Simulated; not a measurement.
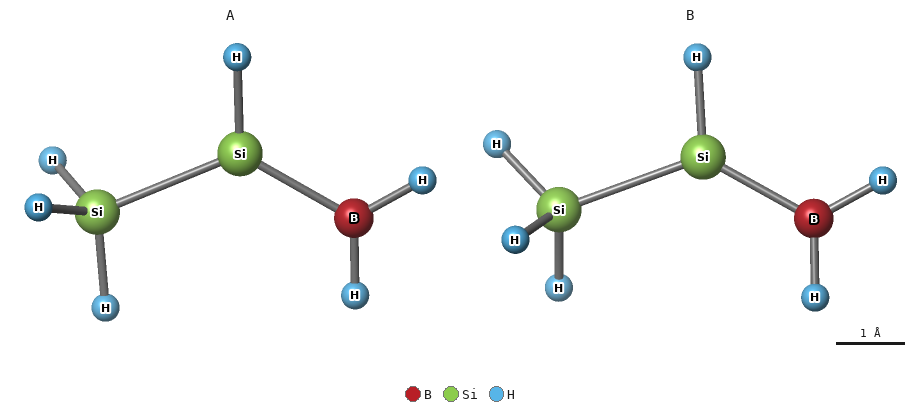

Two geometries of BSi₂H₆ (multiplicity 2), drawn at one scale. One is the start of a relaxation, the other its converged end. The picture is a ball-and-stick view, seen face on.

Level of theory: UKS B3LYP/6-31G*. Set-up: collinear spin; force threshold 0.015 eV/Å; at most 40 steps.

Q: Which of the two is the end point?

A: Structure A is the relaxed one. The run was meant to prepare an end point of a later path (torsion) calculation, from a guessed geometry; whether the relaxed structure still is that end point isn't judged here. An H atom moves most after the best rigid fit: 0.59 Å. Largest moves by element: H 0.59 Å, B 0.16 Å, Si 0.16 Å. Some distances before and after: B–Si 1.894 → 1.950 Å, Si–Si 2.306 → 2.340 Å, H–Si 1.470 → 1.490 Å, B–H 1.177 → 1.194 Å. Among the angles between lasting bonds that change: Si–Si–H 106.7° → 112.7°, B–Si–Si 131.2° → 126.5°, Si–Si–H 114.5° → 110.8°. Among other motions, groups turn about Si–Si by about 40°. Over 14 accepted moves (16 points after the start) the energy falls by 0.109 eV. Largest force component: 0.8 eV/Å at the start, 0.014 eV/Å at the end. The line search rejected the trial steps at points 5, 14 of the run, counted from 0. The forces were under the threshold at step 7 (counted from 0), but the run went on from there. Cost: 41 s on 1 thread of Intel(R) Xeon(R) 6975P-C (Granite Rapids), on a shared host, peak memory 0.19 GiB.
